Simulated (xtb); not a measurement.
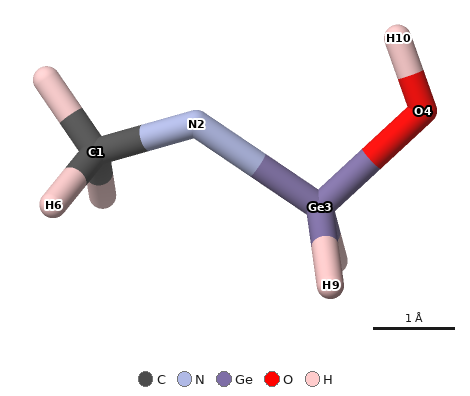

The structure (stick view, seen at a tilt; atoms are numbered from 1 in the order of the input). Sticks mark near contacts. Bond lengths as drawn: C–H 1.09 to 1.10 Å, C–N 1.43 Å, Ge–H 1.48 Å, Ge–N 1.86 Å, Ge–O 1.77 Å and H–O 0.96 Å.

## Energy and gradient calculation, with input and output: CH6GeNO

- system: CH6GeNO, multiplicity 2, SMILES C[N][GeH2][OH]
- method: GFN1-xTB, ALPB solvent methanol (xtb 6.7.1 later snapshot)

The geometry was optimised with GFN1-xTB.

Input (struc.tmol)
```
$coord
     -1.929580448594      1.806370305269     -1.805463236729  c
      0.313411077769      1.344218884230     -0.377812944096  n
      0.736105017325     -1.537783531175      1.592661177835  ge
      4.066407161276     -1.877631877428      1.648049050547  o
     -2.873290777971      0.102876690225     -2.500712375240  h
     -3.267922284577      2.800385144083     -0.571793330789  h
     -1.501670864934      3.074225356802     -3.378131112165  h
     -0.388282026827     -3.910712625868      0.604617873574  h
     -0.082958976871     -1.084305953049      4.230189724497  h
      4.927782123403     -0.717604598565      0.558414069827  h
$end
```

File detailed.inp
```
$chrg 0
$spin 1
$gbsa
   gbsagrid=tight
$end
```

Hardware: 1 thread of Arm Neoverse V2, 24 GiB of memory available, shared host.

Run as:
```bash
xtb struc.tmol --grad --input detailed.inp --gfn 1 --alpb methanol -P 1 | tee struc.out
```

Log
```
* xtb version 6.7.1
   ID    Z sym.   atoms
    1    6 c      1
    2    7 n      2
    3   32 ge     3
    4    8 o      4
    5    1 h      5-10

           -------------------------------------------------
          |                Calculation Setup                |
           -------------------------------------------------

          program call               : xtb struc.tmol --grad --input detailed.inp --gfn 1 --alpb methanol -P 1
          coordinate file            : struc.tmol
          omp threads                :                     1

           -------------------------------------------------
          |                 G F N 1 - x T B                 |
           -------------------------------------------------

      * Hamiltonian:
        H0-scaling (s, p, d)           1.850000    2.250000    2.000000
        zeta-weighting                 0.000000
      * Dispersion:
        s8                             2.400000
        a1                             0.630000
        a2                             5.000000
        s9                             0.000000
      * Repulsion:
        kExp                           1.500000
        rExp                           1.000000
      * Coulomb:
        alpha                          2.000000
        third order                    atomic
        anisotropic                    false
      * Halogen bond correction:
        rad-scale                      1.300000
        damping                        0.440000

      * Solvation model:               ALPB
        Solvent                        methanol
        Parameter file                 internal GFN1-xTB/ALPB
        Dielectric constant                3.2700E+01
        Reference state                gsolv [1 M gas/solution]
        Free energy shift                  4.3754E-03 Eh       2.7456E+00 kcal/mol
        Temperature                        2.9815E+02 K
        Density                            7.9200E-01 kg/L
        Solvent mass                       3.2040E+01 g/mol
        Interaction kernel             P16
        Born radius scaling (c1)           1.7266E+00
        Born radii integrator          GBOBC
        Born offset                        0.0000E+00 a0       0.0000E+00 AA
        H-bond correction              true
        Ion screening                  false
        Surface tension                    1.0000E-05 Eh       1.5569E+01 dyn/cm
        Grid points                               974 per atom

          ...................................................
          :                      SETUP                      :
          :.................................................:
          :  # basis functions                  34          :
          :  # atomic orbitals                  33          :
          :  # shells                           21          :
          :  # electrons                        25          :
          :  # halogen bonds                     0          :
          :  max. iterations                   250          :
          :  Hamiltonian                  GFN1-xTB          :
          :  restarted?                      false          :
          :  GBSA solvation                   true          :
          :  PC potential                    false          :
          :  electronic temp.          300.0000000     K    :
          :  accuracy                    1.0000000          :
          :  -> integral cutoff          0.2500000E+02      :
          :  -> integral neglect         0.1000000E-07      :
          :  -> SCF convergence          0.1000000E-05 Eh   :
          :  -> wf. convergence          0.2000000E-04 e    :
          :  Broyden damping             0.4000000          :
          :  net charge                          0          :
          :  unpaired electrons                  1          :
          ...................................................

 iter      E             dE          RMSdq      gap      omega  full diag
   1    -14.9325638 -0.149326E+02  0.592E+00    4.79       0.0  T
   2    -14.9487001 -0.161363E-01  0.351E+00    4.78       1.0  T
   3    -14.9083930  0.403071E-01  0.136E+00    6.08       1.0  T
   4    -14.9481989 -0.398058E-01  0.440E-01    4.74       1.0  T
   5    -14.9532012 -0.500238E-02  0.574E-02    5.11       1.0  T
   6    -14.9532322 -0.309428E-04  0.191E-02    5.08       1.7  T
   7    -14.9532335 -0.136400E-05  0.437E-03    5.08       7.2  T
   8    -14.9532336 -0.126063E-07  0.851E-04    5.08      37.2  T
   9    -14.9532336 -0.230764E-08  0.268E-04    5.08     117.8  T
  10    -14.9532336 -0.394913E-09  0.170E-04    5.08     185.6  T
  11    -14.9532336 -0.581602E-09  0.298E-05    5.08    1059.9  T

   *** convergence criteria satisfied after 11 iterations ***

         #    Occupation            Energy/Eh            Energy/eV
      -------------------------------------------------------------
         1        2.0000           -0.7515527             -20.4508
       ...           ...                  ...                  ...
         7        2.0000           -0.5406269             -14.7112
         8        2.0000           -0.5231191             -14.2348
         9        2.0000           -0.5147999             -14.0084
        10        2.0000           -0.4963580             -13.5066
        11        2.0000           -0.4659104             -12.6781
        12        2.0000           -0.4140831             -11.2678
        13        1.0000           -0.3918135             -10.6618 (HOMO)
        14                         -0.2051547              -5.5825 (LUMO)
        15                         -0.1846024              -5.0233
        16                         -0.1753591              -4.7718
        17                         -0.1646827              -4.4812
        18                         -0.1492355              -4.0609
       ...                                ...                  ...
        33                          0.5045506              13.7295
      -------------------------------------------------------------
                  HL-Gap            0.1866588 Eh            5.0792 eV
             Fermi-level           -0.3507162 Eh           -9.5435 eV

 SCC (total)                   0 d,  0 h,  0 min,  0.006 sec
 SCC setup                      ...        0 min,  0.000 sec (  6.465%)
 Dispersion                     ...        0 min,  0.000 sec (  0.331%)
 classical contributions        ...        0 min,  0.000 sec (  0.106%)
 integral evaluation            ...        0 min,  0.001 sec ( 20.808%)
 iterations                     ...        0 min,  0.002 sec ( 34.043%)
 molecular gradient             ...        0 min,  0.002 sec ( 36.805%)
 printout                       ...        0 min,  0.000 sec (  1.294%)

         :::::::::::::::::::::::::::::::::::::::::::::::::::::
         ::                     SUMMARY                     ::
         :::::::::::::::::::::::::::::::::::::::::::::::::::::
         :: total energy             -14.848607159213 Eh    ::
         :: w/o Gsasa/hb/shift       -14.842264240402 Eh    ::
         :: gradient norm              0.006063041575 Eh/a0 ::
         :: HOMO-LUMO gap              5.079244945555 eV    ::
         ::.................................................::
         :: SCC energy               -14.953233555272 Eh    ::
         :: -> electrostatic           0.083957380286 Eh    ::
         :: -> Gsolv                  -0.014737534974 Eh    ::
         ::    -> Gelec               -0.008394616163 Eh    ::
         ::    -> Gsasa               -0.005415871815 Eh    ::
         ::    -> Ghb                 -0.005302438369 Eh    ::
         ::    -> Gshift               0.004375391373 Eh    ::
         :: repulsion energy           0.107302508681 Eh    ::
         :: dispersion energy         -0.002676112622 Eh    ::
         :: halogen bond corr.         0.000000000000 Eh    ::
         :: add. restraining           0.000000000000 Eh    ::
         :: total charge               0.000000000000 e     ::
         :::::::::::::::::::::::::::::::::::::::::::::::::::::

           -------------------------------------------------
          |                Property Printout                |
           -------------------------------------------------

    * Orbital Energies and Occupations

         #    Occupation            Energy/Eh            Energy/eV
      -------------------------------------------------------------
         1        2.0000           -0.7515527             -20.4508
         2        2.0000           -0.7292314             -19.8434
         3        2.0000           -0.6470657             -17.6076
         4        2.0000           -0.6188951             -16.8410
         5        2.0000           -0.5726055             -15.5814
         6        2.0000           -0.5411638             -14.7258
         7        2.0000           -0.5406269             -14.7112
         8        2.0000           -0.5231191             -14.2348
         9        2.0000           -0.5147999             -14.0084
        10        2.0000           -0.4963580             -13.5066
        11        2.0000           -0.4659104             -12.6781
        12        2.0000           -0.4140831             -11.2678
        13        1.0000           -0.3918135             -10.6618 (HOMO)
        14                         -0.2051547              -5.5825 (LUMO)
        15                         -0.1846024              -5.0233
        16                         -0.1753591              -4.7718
        17                         -0.1646827              -4.4812
        18                         -0.1492355              -4.0609
        19                         -0.1035873              -2.8188
        20                         -0.0866992              -2.3592
        21                         -0.0702954              -1.9128
        22                         -0.0654765              -1.7817
        23                         -0.0545252              -1.4837
        24                         -0.0344715              -0.9380
       ...                                ...                  ...
        33                          0.5045506              13.7295
      -------------------------------------------------------------
                  HL-Gap            0.1866588 Eh            5.0792 eV
             Fermi-level           -0.3507162 Eh           -9.5435 eV

  Mulliken/CM5 charges         n(s)   n(p)   n(d)
     1      0.07459 -0.00605   0.990  2.935  0.000
     2     -0.37139 -0.53649   1.653  3.718  0.000
     3      0.41071  0.35157   1.295  1.788  0.506
     4     -0.61044 -0.81203   1.717  4.893  0.000
     5      0.04449  0.10481   0.956  0.000  0.000
     6      0.07917  0.14085   0.921  0.000  0.000
     7      0.04482  0.10589   0.955  0.000  0.000
     8     -0.02554  0.04600   1.026  0.000  0.000
     9     -0.02357  0.04915   1.024  0.000  0.000
    10      0.37717  0.55630   0.623  0.000  0.000

Wiberg/Mayer (AO) data.
largest (>0.10) Wiberg bond orders for each atom

 ---------------------------------------------------------------------------
     #   Z sym  total        # sym  WBO       # sym  WBO       # sym  WBO
 ---------------------------------------------------------------------------
     1   6      3.977 --     2      1.088     7      0.969     5      0.962
                             6      0.907
     2   7      2.497 --     3      1.160     1      1.088
     3  32      4.187 --     2      1.160     4      1.150     8      0.898
                             9      0.894
     4   8      2.084 --     3      1.150    10      0.837
     5   1      1.004 --     1      0.962
     6   1      1.001 --     1      0.907
     7   1      1.018 --     1      0.969
     8   1      1.002 --     3      0.898
     9   1      1.002 --     3      0.894
    10   1      0.864 --     4      0.837
 ---------------------------------------------------------------------------

Topologies differ in total number of bonds
Writing topology from bond orders to xtbtopo.mol

 dipole moment from electron density (au)
     X       Y       Z
  -1.1565   0.4891  -0.8471  total (Debye):    3.850

           -------------------------------------------------
          | TOTAL ENERGY              -14.848607159213 Eh   |
          | GRADIENT NORM               0.006063041575 Eh/α |
          | HOMO-LUMO GAP               5.079244945555 eV   |
           -------------------------------------------------

------------------------------------------------------------------------
------------------------------------------------------------------------
 total:
 *  cpu-time:     0 d,  0 h,  0 min,  0.010 sec
 * ratio c/w:     1.000 speedup
 SCF:
 *  cpu-time:     0 d,  0 h,  0 min,  0.006 sec
 * ratio c/w:     1.000 speedup
```

Standard error
```
normal termination of xtb
```

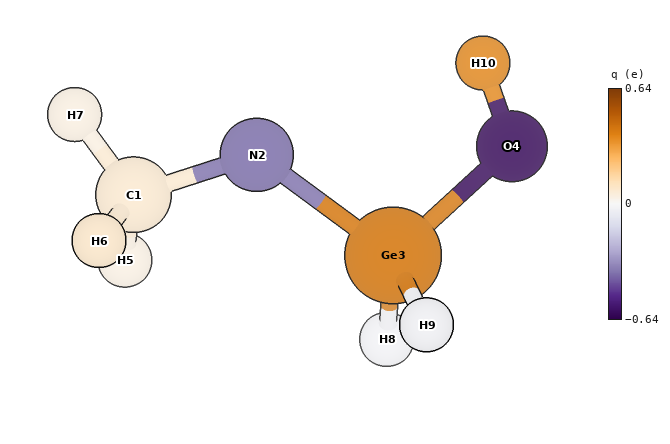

Mulliken charges, as the colour of each atom (ball-and-stick view, seen on its broad side; atoms are numbered from 1 in the order of the input). By element: C +0.07, N −0.37, Ge +0.41, O −0.61 and H −0.03 to +0.38 e.

Key numbers

- outcome: converged
- electrons treated: 25
- total energy: −14.848607 hartree
- dispersion energy: −0.002676 hartree
- solvation energy: −0.014738 hartree
- basis functions: 34
- largest force: 0.185 eV/Å
- dipole moment: 3.85 D
- peak memory: 0.073 GiB

Notes

Settings chosen away from the usual ones: method = gfn1-xtb; task = gradient; x = {"surface_grid": "tight"}; geo = {"prev": "A"}; sm = ALPB; solvent = methanol. The record of the run, not the program, notes: no spin polarisation: high-spin states lie too high.
